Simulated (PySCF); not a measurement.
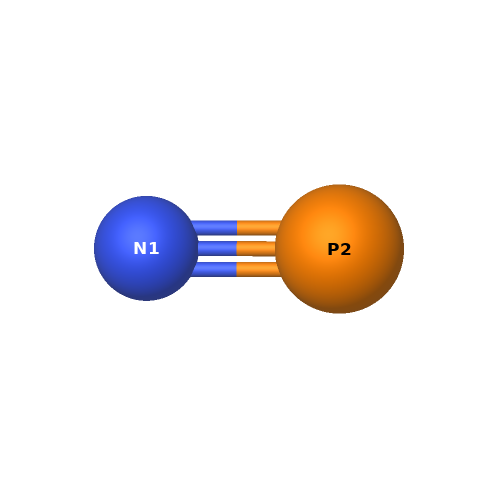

Computed geometry: PBE0-D3(BJ)/def2-SVP optimisation. No frequency run is at hand to confirm it as a minimum. Properties computed with delta-SCF UKS SCAN, cc-pCVTZ on the ionised atom, pcseg-1 elsewhere, spin-free X2C (PySCF 2.14.0).

Give the core-electron binding energies (to vacuum; p and d levels without spin–orbit splitting) of N1 1s, P2 1s, P2 2p.

| atom | level | binding energy (eV) |
| --- | --- | --- |
| N1 | 1s | 405.7 |
| P2 | 1s | 2151.7 |
| P2 | 2p | 139.1 |

Cost: the PySCF run behind this (2 atoms in its input) needed 4.2 s on one thread of Arm Neoverse N1, with a peak memory of 0.3 GiB. The host was shared, so the time is rough.
